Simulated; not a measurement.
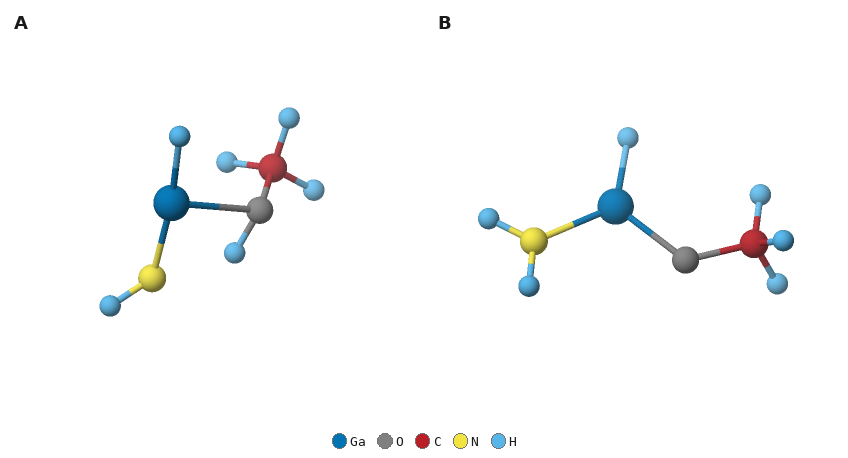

2 stationary structures of one formula. Geometries: PBE0-D4/def2-TZVP. Electronic energies: PBE-D4/def2-TZVPP, without zero-point energy. Each is one conformer, not always the lowest.

Question: Which structure is the most stable?

Answer: B is lowest (a minimum); A lies 44.3 kcal/mol above it (a minimum).

Give E(B) − E(A) in kcal/mol at these levels too: PBE0-D4/def2-TZVP; PBE0-D4/def2-TZVPP; direct RPA on PBE orbitals (frozen core)/def2-TZVPP; BLYP-D4/def2-TZVPP; SPW92 (LDA)/def2-TZVPP; RHF-CCSD(T) (frozen core)/def2-TZVPP; PBE-QIDH (frozen core)/def2-TZVPP; ωB97M-V/def2-TZVPP.

```tsv
level	E(B) − E(A) (kcal/mol)
PBE0-D4/def2-TZVP	−50.2
PBE0-D4/def2-TZVPP	−49.9
direct RPA on PBE orbitals (frozen core)/def2-TZVPP	−47.3
BLYP-D4/def2-TZVPP	−44.4
SPW92 (LDA)/def2-TZVPP	−43.4
RHF-CCSD(T) (frozen core)/def2-TZVPP	−49.3
PBE-QIDH (frozen core)/def2-TZVPP	−51.9
ωB97M-V/def2-TZVPP	−50.8
```

Cost: 18 timed runs behind this (inputs of 10 atoms) took 0.75 to 77 s of wall time each (median 3 s), on 4 threads (processor not recorded). The program was a development build.
